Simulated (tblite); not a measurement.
## Geometry relaxation, with input and output: C$_{2}$H$_{5}$FNSi

System: C$_{2}$H$_{5}$FNSi, multiplicity 2.
Method: GFN2-xTB geometry optimisation, gas phase (tblite 0.8.0).

It belongs to a series of runs on one base structure; here: H removed from Si.

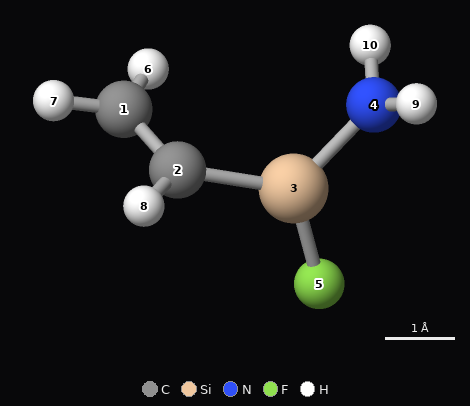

The input geometry (ball-and-stick view, seen on its broad side; atoms are numbered from 1 in the order of the input).

Key numbers:

- outcome: converged
- total energy: −440.3292 eV
- hardware: 1 CPU thread, shared host
- peak memory: 0.17 GiB

Input:
```
{"job": {"kind": "relax", "xc": "GFN2-xTB", "basis": "xTB"}, "charge": 0, "multiplicity": 2}
C      1.754400    -0.355100    -0.047600
C      0.879000     0.555000     0.405400
Si    -0.767300     0.676800    -0.245200
N     -1.899800    -0.566500    -0.001100
F     -1.124100     1.941100    -1.221900
H      1.503800    -1.056500    -0.841400
H      2.745300    -0.386400     0.388300
H      1.265700     1.204300     1.224700
H     -2.590500    -0.517800     0.751300
H     -1.757700    -1.490300    -0.435000
```

The first line tells a small driver script what to run in tblite; the rest is the geometry in Å.

Launch command:
```bash
OMP_NUM_THREADS=1 python <driver script> task.json out
```

The program's output:
```
step      E/eV     max force
  0    -439.34503    2.307
  1    -439.45818    1.362
  2    -439.52497    1.542
  3    -439.71025    2.079
  4    -439.79037    1.140
  5    -439.84258    0.584
  6    -439.87911    0.628
  7    -439.90058    0.671
  8    -439.94978    0.725
  9    -439.98313    0.529
 10    -440.00590    0.335
 11    -440.01656    0.322
 12    -440.03163    0.375
 13    -440.04626    0.400
 14    -440.05466    0.272
 15    -440.06081    0.275
 16    -440.06847    0.255
 17    -440.07792    0.332
 18    -440.08912    0.332
 19    -440.09918    0.244
 20    -440.10627    0.191
 21    -440.11131    0.170
 22    -440.11682    0.218
 23    -440.12203    0.199
 24    -440.12539    0.158
 25    -440.12715    0.155
 26    -440.12855    0.102
 27    -440.13041    0.113
 28    -440.13270    0.095
 29    -440.13423    0.112
 30    -440.13565    0.105
 31    -440.13777    0.114
 32    -440.14114    0.155
 33    -440.14488    0.166
 34    -440.14799    0.141
 35    -440.15024    0.183
 36    -440.15350    0.210
 37    -440.16000    0.254
 38    -440.16871    0.346
 39    -440.17647    0.337
 40    -440.18433    0.319
 41    -440.14687    1.625
 42    -440.19295    0.246
 43    -440.19685    0.185
 44    -440.21031    0.318
 45    -440.21573    0.267
 46    -440.22353    0.245
 47    -440.22833    0.150
 48    -440.23105    0.327
 49    -440.23319    0.405
 50    -440.23656    0.151
 51    -440.23985    0.184
 52    -440.24372    0.259
 53    -440.24675    0.220
 54    -440.24972    0.150
 55    -440.25149    0.265
 56    -440.25571    0.153
 57    -440.25955    0.157
 58    -440.25896    0.574
 59    -440.26890    0.334
 60    -440.27301    0.137
 61    -440.26473    0.712
 62    -440.27850    0.116
 63    -440.28068    0.136
 64    -440.28430    0.295
 65    -440.28737    0.142
 66    -440.28949    0.136
 67    -440.29382    0.145
 68    -440.29619    0.193
 69    -440.29851    0.286
 70    -440.30334    0.196
 71    -440.30726    0.195
 72    -440.31050    0.166
 73    -440.31319    0.173
 74    -440.31434    0.089
 75    -440.31565    0.117
 76    -440.31748    0.133
 77    -440.31895    0.092
 78    -440.31953    0.066
 79    -440.31990    0.081
 80    -440.32013    0.080
 81    -440.32063    0.075
 82    -440.32084    0.057
 83    -440.32117    0.063
 84    -440.32229    0.082
 85    -440.32272    0.068
 86    -440.32314    0.070
 87    -440.32346    0.079
 88    -440.32419    0.085
 89    -440.32520    0.134
 90    -440.32621    0.134
 91    -440.32674    0.087
 92    -440.32725    0.143
 93    -440.32752    0.054
 94    -440.32762    0.038
 95    -440.32773    0.024
 96    -440.32776    0.021
 97    -440.32784    0.017
 98    -440.32793    0.016
 99    -440.32804    0.021
100    -440.32814    0.026
101    -440.32828    0.033
102    -440.32849    0.037
103    -440.32874    0.038
104    -440.32894    0.036
105    -440.32900    0.017
106    -440.32903    0.017
107    -440.32905    0.017
108    -440.32907    0.015
109    -440.32908    0.014
110    -440.32910    0.013
111    -440.32913    0.018
112    -440.32918    0.018
113    -440.32922    0.012
114    -440.32924    0.005
```

Trajectory as extended XYZ (Å, eV, eV/Å), 21 of the 115 frames kept, from step=0 to step=114:
```
10
Properties=species:S:1:pos:R:3:forces:R:3 step=0 energy=-439.34503
C     1.7544   -0.3551   -0.0476    0.6460  -0.6720  -0.0220
C     0.8790    0.5550    0.4054    1.9110   0.8630   0.9610
Si   -0.7673    0.6768   -0.2452   -1.5550   0.8890   0.3020
N    -1.8998   -0.5665   -0.0011   -0.4350  -0.8250  -0.4420
F    -1.1241    1.9411   -1.2219   -0.1800  -0.2930   0.0830
H     1.5038   -1.0565   -0.8414    0.2470   0.2270   0.3140
H     2.7453   -0.3864    0.3883   -0.1690  -0.3730  -0.1430
H     1.2657    1.2043    1.2247   -0.4640  -0.2060  -0.8930
H    -2.5905   -0.5178    0.7513    0.5180  -0.3180  -0.6770
H    -1.7577   -1.4903   -0.4350   -0.5200   0.7080   0.5160
10
Properties=species:S:1:pos:R:3:forces:R:3 step=6 energy=-439.87911
C     1.7871   -0.3720   -0.0171   -0.1010   0.1730  -0.1290
C     0.9568    0.6075    0.3517    0.2160  -0.0440   0.1790
Si   -0.8621    0.8063   -0.0322   -0.2020  -0.1620   0.2240
N    -1.9390   -0.5448   -0.0940   -0.2080  -0.1250   0.1230
F    -1.1544    1.8725   -1.2387    0.1100  -0.3790   0.0240
H     1.5368   -1.0549   -0.8162   -0.0230  -0.0410   0.1090
H     2.7900   -0.4803    0.3895   -0.3260   0.0570  -0.0310
H     1.2705    1.2539    1.1670    0.2500   0.0340  -0.1870
H    -2.5690   -0.5852    0.6955   -0.0330  -0.0260  -0.1370
H    -1.8079   -1.4985   -0.4280    0.3160   0.5130  -0.1760
10
Properties=species:S:1:pos:R:3:forces:R:3 step=11 energy=-440.01656
C     1.7611   -0.3450   -0.0459   -0.0430  -0.2440   0.1610
C     0.9572    0.6218    0.3786   -0.1100   0.0430   0.0000
Si   -0.8962    0.8036    0.0936    0.2160   0.1750   0.0160
N    -1.9861   -0.5102   -0.0919    0.0310   0.0980   0.0600
F    -1.1217    1.7174   -1.2327    0.0420   0.0380  -0.1160
H     1.5141   -1.0807   -0.7916   -0.2880  -0.0100  -0.0140
H     2.7389   -0.4781    0.3845    0.2410   0.1440  -0.1070
H     1.3724    1.2975    1.1135    0.0330   0.0730   0.0680
H    -2.6224   -0.6349    0.6763   -0.0920  -0.3030  -0.0590
H    -1.7084   -1.3867   -0.5069   -0.0290  -0.0150  -0.0110
10
Properties=species:S:1:pos:R:3:forces:R:3 step=17 energy=-440.07792
C     1.7324   -0.3644   -0.0083   -0.0200   0.0410  -0.1240
C     0.9561    0.6292    0.4115    0.2660   0.0060   0.1980
Si   -0.8990    0.8449    0.1407   -0.0930  -0.1340  -0.0200
N    -1.9747   -0.4847   -0.0610    0.0400  -0.2030  -0.0060
F    -1.0752    1.6590   -1.2606    0.0760   0.0590  -0.0280
H     1.4022   -1.0957   -0.7327   -0.0400  -0.0430   0.1730
H     2.7708   -0.4502    0.3065   -0.2770   0.0280  -0.1310
H     1.4223    1.3297    1.0987   -0.1030   0.0250  -0.0290
H    -2.6508   -0.7474    0.6369    0.1030   0.1280   0.0590
H    -1.6753   -1.3157   -0.5541    0.0460   0.0920  -0.0930
10
Properties=species:S:1:pos:R:3:forces:R:3 step=23 energy=-440.12203
C     1.6715   -0.3524   -0.0067   -0.0490   0.0190   0.1020
C     0.9524    0.6428    0.4891   -0.1780   0.0390  -0.0800
Si   -0.9084    0.8578    0.1752    0.0420   0.0010   0.0030
N    -1.9084   -0.5186   -0.0287    0.0570   0.0950  -0.0160
F    -0.9704    1.6165   -1.2791    0.0320  -0.0610   0.1200
H     1.2451   -1.1468   -0.5994   -0.0360   0.0690  -0.0230
H     2.7354   -0.4231    0.1590    0.0320  -0.0400   0.0500
H     1.4412    1.3903    1.1030    0.0400  -0.0350  -0.0990
H    -2.6108   -0.8080    0.6281    0.1360  -0.0140  -0.0200
H    -1.6387   -1.2538   -0.6631   -0.0760  -0.0740  -0.0370
10
Properties=species:S:1:pos:R:3:forces:R:3 step=28 energy=-440.13270
C     1.6531   -0.3543    0.0099    0.0040  -0.0040  -0.0390
C     0.9423    0.6544    0.4876    0.0850  -0.0060   0.0240
Si   -0.9098    0.8588    0.1933    0.0070  -0.0080  -0.0500
N    -1.8942   -0.5186   -0.0436   -0.0560  -0.0400   0.0030
F    -0.9492    1.6028   -1.2614   -0.0220   0.0800  -0.0340
H     1.2116   -1.1375   -0.5840   -0.0160  -0.0400   0.0040
H     2.7211   -0.4287    0.1594   -0.0490  -0.0310   0.0490
H     1.4537    1.4029    1.0744    0.0260   0.0870   0.0250
H    -2.5680   -0.8219    0.6331    0.0240  -0.0700   0.0600
H    -1.6516   -1.2533   -0.6912   -0.0020   0.0330  -0.0410
10
Properties=species:S:1:pos:R:3:forces:R:3 step=34 energy=-440.14799
C     1.6254   -0.3569    0.0288    0.0080  -0.0120   0.0810
C     0.9520    0.6873    0.4859   -0.0440   0.0130  -0.1050
Si   -0.9064    0.8569    0.1751    0.0200  -0.0090  -0.0190
N    -1.8876   -0.5328   -0.0631   -0.0180   0.0410   0.0770
F    -0.9347    1.6542   -1.2540   -0.1010  -0.0680   0.0400
H     1.1430   -1.1355   -0.5397    0.0290  -0.0570   0.0340
H     2.6848   -0.4820    0.1927    0.0200   0.0010  -0.0130
H     1.4817    1.4582    1.0330   -0.0730  -0.0710  -0.0010
H    -2.4512   -0.9077    0.6825    0.1210   0.0340  -0.0640
H    -1.6982   -1.2370   -0.7638    0.0380   0.1270  -0.0310
10
Properties=species:S:1:pos:R:3:forces:R:3 step=40 energy=-440.18433
C     1.6004   -0.3937    0.0889    0.0640  -0.0520  -0.1500
C     0.9641    0.7234    0.4093   -0.1720  -0.0850   0.2550
Si   -0.8971    0.8732    0.1699   -0.0150   0.0880   0.0510
N    -1.8931   -0.5043   -0.0611    0.1720   0.2010  -0.1570
F    -1.0375    1.6673   -1.2451   -0.0940   0.0390  -0.0480
H     1.0958   -1.1854   -0.4392   -0.0040  -0.1040   0.0040
H     2.6522   -0.5579    0.2572    0.0430   0.0680   0.1020
H     1.4761    1.4946    0.9662    0.1250   0.0500  -0.1130
H    -2.2215   -1.0445    0.7157    0.0080  -0.1310   0.0510
H    -1.7305   -1.0681   -0.8841   -0.1290  -0.0740   0.0060
10
Properties=species:S:1:pos:R:3:forces:R:3 step=46 energy=-440.22353
C     1.5770   -0.4262    0.1236   -0.0360  -0.0060   0.1180
C     0.9471    0.7082    0.4064    0.1040   0.0970  -0.0950
Si   -0.9009    0.9203    0.1623   -0.0430  -0.0790  -0.0070
N    -1.8392   -0.4909   -0.0694   -0.0680  -0.1970   0.1280
F    -1.1476    1.7139   -1.2369    0.0340   0.0790  -0.0030
H     1.0543   -1.2507   -0.3345    0.0450  -0.0550   0.0220
H     2.6260   -0.5907    0.3306   -0.0880   0.0750  -0.0310
H     1.4915    1.5214    0.8653    0.1060  -0.0160   0.0060
H    -1.9688   -1.1377    0.6941    0.0070   0.0600  -0.1840
H    -1.8306   -0.9629   -0.9641   -0.0600   0.0400   0.0440
10
Properties=species:S:1:pos:R:3:forces:R:3 step=51 energy=-440.23985
C     1.5546   -0.4468    0.1690    0.0220   0.0650  -0.0460
C     0.9505    0.7211    0.3705    0.0080   0.0010  -0.0440
Si   -0.9022    0.9281    0.1478    0.0740  -0.0520  -0.0090
N    -1.8226   -0.4997   -0.0673   -0.0070  -0.0730  -0.0320
F    -1.2037    1.7579   -1.2222    0.0330  -0.0060   0.0740
H     1.0414   -1.2848   -0.2768    0.0010  -0.0100   0.0990
H     2.6016   -0.5989    0.3845   -0.0270   0.0040   0.0050
H     1.5242    1.5293    0.8045   -0.0140   0.0160  -0.0220
H    -1.8295   -1.1973    0.6603   -0.0390   0.0360  -0.1760
H    -1.9053   -0.9042   -0.9929   -0.0510   0.0190   0.1510
10
Properties=species:S:1:pos:R:3:forces:R:3 step=57 energy=-440.25955
C     1.5368   -0.4617    0.2228    0.0540  -0.0230   0.0750
C     0.9599    0.7343    0.3125    0.0110  -0.0410   0.0120
Si   -0.8864    0.9307    0.1437   -0.0460  -0.0950  -0.0210
N    -1.7750   -0.5153   -0.0862   -0.0200  -0.0860   0.0430
F    -1.2701    1.8244   -1.1622    0.0080  -0.0180   0.0600
H     1.0076   -1.3454   -0.0929   -0.0330   0.0260  -0.0070
H     2.5795   -0.5966    0.4466    0.1450  -0.0610  -0.0050
H     1.5676    1.5538    0.6689   -0.0570   0.1140  -0.0700
H    -1.6376   -1.3034    0.5247   -0.0310   0.1030  -0.0020
H    -2.0734   -0.8163   -1.0005   -0.0300   0.0800  -0.0860
10
Properties=species:S:1:pos:R:3:forces:R:3 step=63 energy=-440.28068
C     1.5648   -0.4739    0.2814   -0.0080  -0.0730   0.0720
C     0.9853    0.7267    0.2541   -0.0180   0.0650   0.0750
Si   -0.8645    0.8963    0.1456    0.0540  -0.0270   0.0290
N    -1.7749   -0.5286   -0.1058   -0.0470   0.0220  -0.0640
F    -1.3314    1.8553   -1.0803   -0.0050   0.0410  -0.0090
H     1.0015   -1.3678    0.0556    0.1300   0.0260   0.0310
H     2.6094   -0.6099    0.5130   -0.0090   0.0000  -0.0740
H     1.5786    1.5949    0.5171   -0.0360  -0.0260  -0.0770
H    -1.5534   -1.3698    0.3936   -0.0460  -0.0390   0.0380
H    -2.2066   -0.7185   -0.9968   -0.0160   0.0110  -0.0220
10
Properties=species:S:1:pos:R:3:forces:R:3 step=68 energy=-440.29619
C     1.6085   -0.4714    0.3531    0.0050  -0.1690  -0.0260
C     1.0078    0.7128    0.2375   -0.0310   0.0370  -0.0860
Si   -0.8414    0.8449    0.1813   -0.1350  -0.0220   0.0350
N    -1.8069   -0.5343   -0.1274   -0.0730   0.0200  -0.1770
F    -1.3518    1.8539   -0.9900    0.0420   0.0750   0.0190
H     1.0437   -1.3870    0.2621    0.0590   0.0080   0.0420
H     2.6684   -0.5991    0.4905    0.0590   0.1170   0.0180
H     1.5854    1.6239    0.3354    0.0170  -0.0690   0.0150
H    -1.5895   -1.4442    0.2340    0.0200  -0.0090   0.0970
H    -2.3153   -0.5948   -0.9991    0.0370   0.0140   0.0620
10
Properties=species:S:1:pos:R:3:forces:R:3 step=74 energy=-440.31434
C     1.6526   -0.4803    0.3934   -0.0330  -0.0180   0.0010
C     0.9971    0.6665    0.1991    0.0150  -0.0100  -0.0270
Si   -0.8543    0.8112    0.1955   -0.0060   0.0190  -0.0190
N    -1.8304   -0.5397   -0.1853    0.0490  -0.0430   0.0610
F    -1.3571    1.9168   -0.8923    0.0410  -0.0020   0.0450
H     1.1379   -1.4278    0.4407    0.0530   0.0400  -0.0270
H     2.7272   -0.5207    0.4739   -0.0270   0.0080   0.0350
H     1.5684    1.5879    0.2018   -0.0460  -0.0150  -0.0340
H    -1.5935   -1.4605    0.1379   -0.0700   0.0130  -0.0110
H    -2.4391   -0.5488   -0.9871    0.0250   0.0090  -0.0260
10
Properties=species:S:1:pos:R:3:forces:R:3 step=80 energy=-440.32013
C     1.7023   -0.4753    0.4212    0.0160  -0.0290  -0.0110
C     1.0047    0.6312    0.1582   -0.0300   0.0260  -0.0030
Si   -0.8436    0.7582    0.2126   -0.0030  -0.0040   0.0260
N    -1.8779   -0.5397   -0.1966    0.0240   0.0530   0.0300
F    -1.3473    1.9279   -0.8027    0.0010   0.0220  -0.0020
H     1.2273   -1.4336    0.5406   -0.0170  -0.0440   0.0010
H     2.7770   -0.4709    0.4857    0.0370   0.0050   0.0080
H     1.5450    1.5663    0.0809    0.0010   0.0360  -0.0120
H    -1.6892   -1.4869    0.0701   -0.0040  -0.0510   0.0390
H    -2.4893   -0.4725   -0.9925   -0.0250  -0.0140  -0.0750
10
Properties=species:S:1:pos:R:3:forces:R:3 step=86 energy=-440.32314
C     1.6949   -0.4767    0.3954    0.0250   0.0000  -0.0110
C     0.9942    0.6379    0.1806    0.0040  -0.0120  -0.0190
Si   -0.8551    0.7667    0.2269    0.0270  -0.0180   0.0090
N    -1.8789   -0.5371   -0.1864   -0.0090   0.0090   0.0270
F    -1.3097    1.9290   -0.8197   -0.0460   0.0000   0.0060
H     1.2255   -1.4437    0.4678   -0.0240   0.0030   0.0250
H     2.7704   -0.4731    0.4657    0.0080   0.0150  -0.0110
H     1.5244    1.5804    0.1270    0.0490   0.0070   0.0280
H    -1.7304   -1.4708    0.1503   -0.0130   0.0200   0.0080
H    -2.4265   -0.5079   -1.0303   -0.0200  -0.0250  -0.0620
10
Properties=species:S:1:pos:R:3:forces:R:3 step=91 energy=-440.32674
C     1.7221   -0.4765    0.3822   -0.0210  -0.0460  -0.0440
C     1.0034    0.6288    0.1738    0.0280   0.0730   0.0390
Si   -0.8470    0.7428    0.2286   -0.0430   0.0290  -0.0600
N    -1.9258   -0.5203   -0.1782    0.0300   0.0490   0.0200
F    -1.3217    1.9215   -0.7940    0.0170  -0.0230   0.0490
H     1.2656   -1.4508    0.4437    0.0080  -0.0060   0.0070
H     2.7974   -0.4521    0.4442    0.0070  -0.0100   0.0230
H     1.5315    1.5763    0.1526   -0.0310  -0.0130  -0.0310
H    -1.8240   -1.4446    0.1966    0.0010  -0.0580   0.0330
H    -2.3925   -0.5204   -1.0720    0.0040   0.0050  -0.0370
10
Properties=species:S:1:pos:R:3:forces:R:3 step=97 energy=-440.32784
C     1.7182   -0.4777    0.3634   -0.0140   0.0050   0.0060
C     1.0032    0.6360    0.1844   -0.0050  -0.0050  -0.0100
Si   -0.8482    0.7458    0.2247    0.0000   0.0050   0.0110
N    -1.9287   -0.5182   -0.1723    0.0130  -0.0050   0.0050
F    -1.3132    1.9228   -0.7995   -0.0100   0.0130   0.0020
H     1.2596   -1.4525    0.4000    0.0040   0.0090   0.0030
H     2.7927   -0.4571    0.4433    0.0020  -0.0110  -0.0020
H     1.5284    1.5843    0.1812    0.0020  -0.0090  -0.0060
H    -1.8460   -1.4310    0.2382   -0.0040   0.0040  -0.0060
H    -2.3570   -0.5479   -1.0859    0.0130  -0.0070  -0.0040
10
Properties=species:S:1:pos:R:3:forces:R:3 step=103 energy=-440.32874
C     1.7038   -0.4775    0.3586    0.0120  -0.0110  -0.0030
C     0.9974    0.6412    0.1853    0.0100   0.0090   0.0120
Si   -0.8547    0.7575    0.2385   -0.0010  -0.0190  -0.0100
N    -1.9112   -0.5210   -0.1773   -0.0030   0.0370   0.0090
F    -1.3226    1.9357   -0.7836   -0.0030   0.0000   0.0060
H     1.2369   -1.4471    0.4016   -0.0190  -0.0210   0.0050
H     2.7798   -0.4718    0.4246   -0.0040   0.0130   0.0000
H     1.5317    1.5837    0.1755    0.0000   0.0140  -0.0100
H    -1.8540   -1.4213    0.2617    0.0110  -0.0220   0.0110
H    -2.2982   -0.5747   -1.1075   -0.0020   0.0000  -0.0190
10
Properties=species:S:1:pos:R:3:forces:R:3 step=108 energy=-440.32907
C     1.7069   -0.4782    0.3679    0.0010  -0.0030  -0.0010
C     0.9995    0.6377    0.1781   -0.0030  -0.0050  -0.0020
Si   -0.8523    0.7511    0.2410   -0.0010   0.0030  -0.0020
N    -1.9125   -0.5212   -0.1827   -0.0100  -0.0010   0.0110
F    -1.3311    1.9404   -0.7632    0.0050   0.0020   0.0010
H     1.2387   -1.4467    0.4344    0.0020   0.0030   0.0020
H     2.7831   -0.4695    0.4268   -0.0030   0.0000  -0.0010
H     1.5324    1.5807    0.1441   -0.0020   0.0020   0.0010
H    -1.8475   -1.4290    0.2414    0.0050   0.0040  -0.0080
H    -2.3083   -0.5606   -1.1104    0.0060  -0.0050  -0.0010
10
Properties=species:S:1:pos:R:3:forces:R:3 step=114 energy=-440.32924
C     1.7031   -0.4794    0.3698   -0.0010  -0.0010  -0.0010
C     0.9962    0.6361    0.1760    0.0010  -0.0010   0.0010
Si   -0.8551    0.7531    0.2440   -0.0010  -0.0040   0.0000
N    -1.9183   -0.5184   -0.1792   -0.0010   0.0030  -0.0040
F    -1.3312    1.9471   -0.7557    0.0000  -0.0010  -0.0010
H     1.2342   -1.4467    0.4465    0.0010  -0.0010   0.0010
H     2.7796   -0.4717    0.4227    0.0000   0.0000   0.0000
H     1.5304    1.5778    0.1326    0.0000   0.0030   0.0000
H    -1.8362   -1.4289    0.2363    0.0000   0.0000   0.0010
H    -2.2937   -0.5642   -1.1156    0.0010   0.0010   0.0030
```

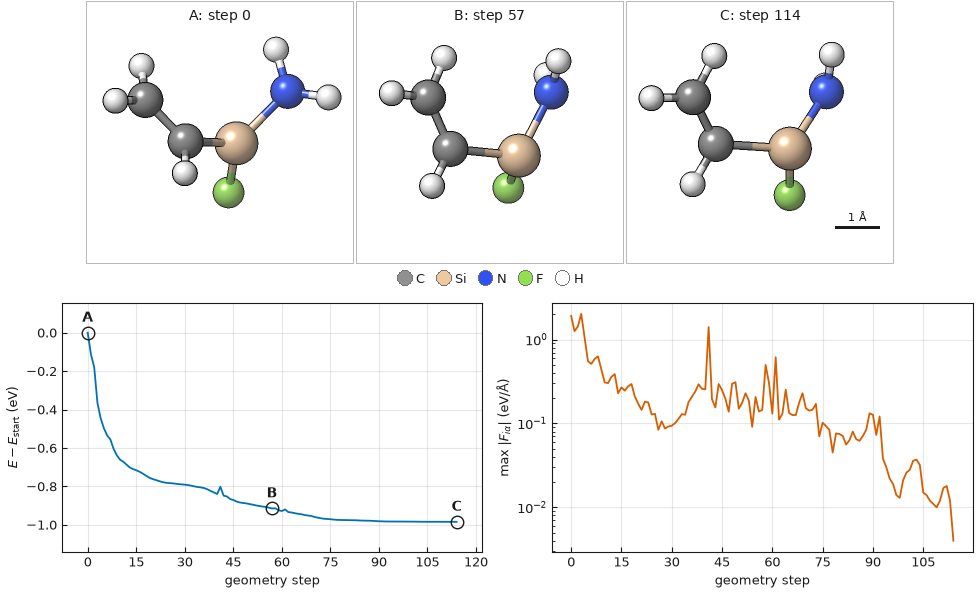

Frames of the relaxation (ball-and-stick view, seen at a tilt) above the curves, on which the letters mark them (steps are counted from 0).

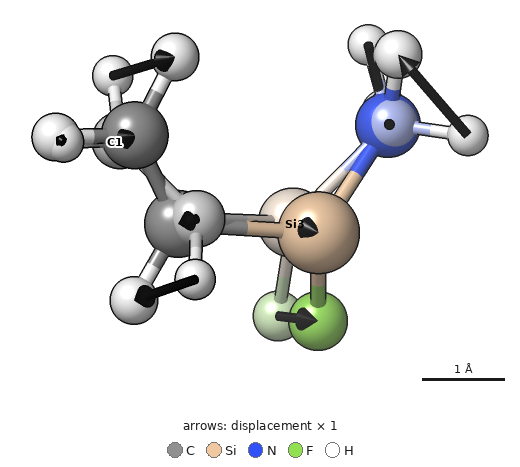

Start (faint) and end (solid) with the displacements as black arrows, at true length (ball-and-stick view, seen at a tilt). The two geometries are laid on each other by the best rigid fit. The atom that moves furthest after the best rigid fit is H9 (1.31 Å). By element the largest moves are H 1.31 Å, F 0.62 Å, Si 0.55 Å, C 0.35 Å, N 0.10 Å. Distances before and after: C2–Si3 1.774 → 1.856 Å, C2–H8 1.115 → 1.084 Å, N4–H10 1.030 → 1.010 Å, N4–H9 1.023 → 1.004 Å. Among the angles that change: N4–Si3–F5 120.4° → 102.2°, C2–Si3–F5 118.3° → 108.4°, Si3–C2–H8 123.5° → 116.0°. Over 114 geometry steps the energy falls by 0.984 eV. The largest force component goes from 1.9 to 0.004 eV/Å. (Atoms are counted from 1 in the order of the input.)

Run time: the GFN2-xTB geometry optimisation behind this (10 atoms in its input) took 0.48 s (wall time) on one thread of Arm Neoverse V1. The machine was shared with other jobs.
